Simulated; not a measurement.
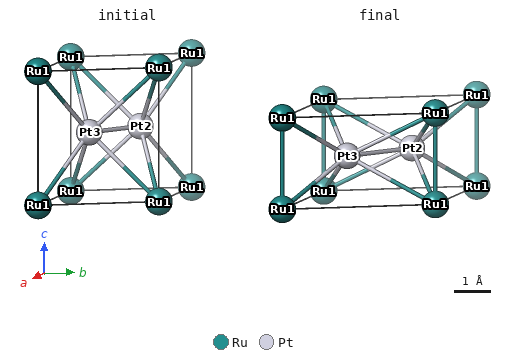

The structure of solid RuPt$_{2}$ (a generated structure, set up in P6/mmm) (coarse preliminary run) before (left) and after (right) a relaxation, at one scale.

Style: ball-and-stick. Shown: the cell of the calculation, slightly off an axis.

Method: DFT PBE, scalar-relativistic, plane waves, PAW. Set-up: plane-wave cutoff 420 eV; k-point mesh 6 × 6 × 4; occupations gaussian; smearing width 0.1 eV; no spin polarisation; cell and atoms relaxed; force threshold 0.04 eV/Å; at most 70 steps.

**Summarise the run.**

The energy falls by 3672 meV per atom in 12 accepted moves (14 points after the start). All forces vanish by symmetry, so only the cell relaxes. Pressure: 148.55 GPa at the start and 0.13 GPa at the end. The SCF was repeated twice at an unchanged geometry on a basis and grid sized afresh for the cell, which shifted the energy by 127 meV per atom at most. The atoms keep their places relative to the cell (all moves are under 0.005 Å). The drawn cell changes as follows: a = b 3.556 → 4.500 Å (+26.5 %), c 3.840 → 2.618 Å (−31.8 %); the volume changes by +9.2 %. Some distances before and after: Ru1–Ru1 3.840 → 2.618 Å, Pt2–Pt2 3.840 → 2.618 Å, Pt2–Pt3 2.053 → 2.598 Å, Ru1–Pt2 2.811 → 2.909 Å. The space group stays P6/mmm (No. 191).

Limits of the set-up: the k-point mesh may be coarse for a cell with partly filled bands.

The PBE cell relaxation behind this (3 atoms in its input) took 15 s (wall time) on one thread of Intel Xeon 6975P-C (Granite Rapids), with a peak memory of 0.39 GiB. Launch command: `dft run input.yaml --threads 1 --pin off --max-ram 2560MiB --backend cpu --events-out ev --progress --plain --runs-dir out`. The host was shared, so the time is rough. The program was a development build.
